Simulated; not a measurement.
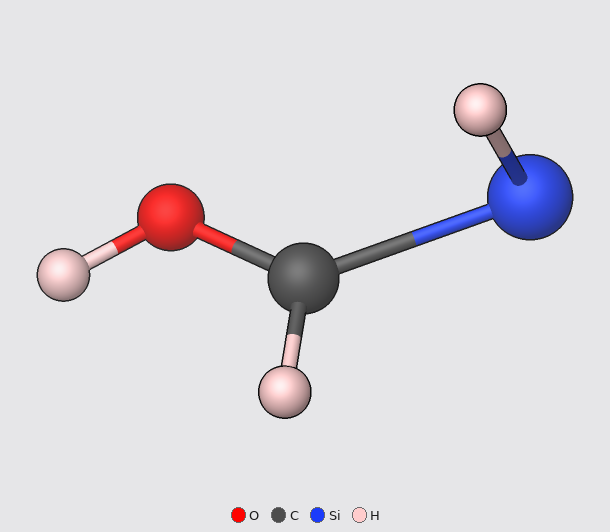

A ball-and-stick model of a molecule. Every bond is drawn as one stick, whatever its order.

The species has charge +1 and is a spin singlet. The geometry was computed by an optimisation with PBE0-D4/def2-TZVP. No frequency run is at hand to confirm it as a minimum.

Describe the molecule.

It has 6 atoms: 1 carbon, 3 hydrogen, 1 oxygen and 1 silicon (CH3OSi(+)). The point group is C1. Coordination: 1 O bent; 1 C trigonal planar; 1 Si bent.

Time and hardware: the PBE0-D4/def2-TZVP run behind this (6 atoms in its input) took 15 s on 2 threads of Arm Neoverse V2. The host was shared with other jobs. The program was a development build.
